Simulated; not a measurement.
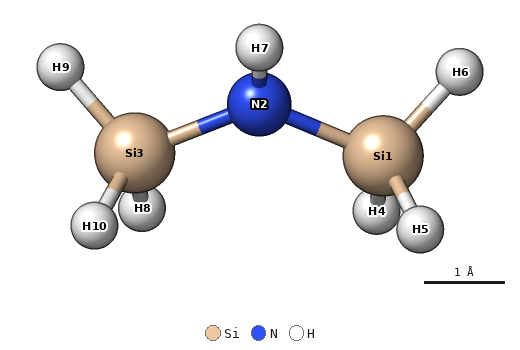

The structure (ball-and-stick view, seen at a tilt; atoms are numbered from 1 in the order of the input). Bond lengths as drawn: H–N 1.01 Å, H–Si 1.42 to 1.43 Å and N–Si 1.72 Å.

Single-point calculation, with input and output: Si₂NH₇ (charge +1)

- system: Si₂NH₇, charge +1, multiplicity 2
- method: HF/STO-3G, UHF

The geometry was optimised with HF/STO-3G.

### The input
```yaml
basis:
  gaussian: {orbitals: STO-3G}
crystal:
  periodic: [false, false, false]
  atoms:
    - {symbol: Si, position_ang: [-1.030476, 0.756502, -0.892398]}
    - {symbol: N, position_ang: [-0.026236, 0.417576, 0.465158]}
    - {symbol: Si, position_ang: [1.004670, -0.934400, 0.740332]}
    - {symbol: H, position_ang: [-1.468720, -0.474814, -1.455030]}
    - {symbol: H, position_ang: [-0.346980, 1.488415, -1.908322]}
    - {symbol: H, position_ang: [-2.156503, 1.527547, -0.485465]}
    - {symbol: H, position_ang: [0.137397, 1.207728, 1.079498]}
    - {symbol: H, position_ang: [0.452198, -2.070675, 0.085805]}
    - {symbol: H, position_ang: [1.112605, -1.188861, 2.137344]}
    - {symbol: H, position_ang: [2.322045, -0.729018, 0.233081]}
total_charge: 1
magnetization: {spin_polarized: true, initial_magnetization: 1}
hamiltonian: {xc: hf}
```

Machine: 1 thread of AMD EPYC (Zen 5), 64 GiB of memory available, shared host.

Command:
```bash
dft run in.yaml --threads 1 --pin off --max-ram 3480MiB --events-out events.jsonl --progress --plain --runs-dir runs
```

### Log
```
Functional definition: HF
  name "HF"
  exchange = exact_x
  correlation = 0
351 factors; integrals over basis functions are off by at most 3.6e-5 eV
mean field evaluation 1: about -17109.7838 eV, gradient 1.2e1 eV
mean field evaluation 2: about -17109.8307 eV, gradient 1.2e1 eV
mean field evaluation 4: about -17112.0892 eV, gradient 3.3e0 eV
mean field evaluation 8: about -17112.3624 eV, gradient 4.3e-4 eV
mean field evaluation 16: about -17105.1094 eV, gradient 2.4e0 eV
mean field -17112.36106692 eV, -628.8676700344 hartree, gradient 3.5e-5 eV, S^2 0.762034; 0 other end points of the search recorded, 0 dependent functions left out
reference -17112.36106692 eV, -628.8676700344 hartree; 21, 20 occupied and 9, 10 virtual orbitals, 351 factors
Total energy: -17112.36106692 eV, -628.8676700344 hartree
```

### Key numbers

| quantity | value |
| --- | --- |
| outcome | converged |
| total energy | −628.867670 hartree |
| basis functions | 30 |
| ⟨S²⟩ | 0.762 |
| SCF solution under orbital rotations | stable |
| peak memory | 0.089 GiB |

Timing: the run behind this (10 atoms in its input) needed 0.1 s on one thread of AMD EPYC 9R45 (Zen 5). The machine was shared with other jobs. The program was a development build.
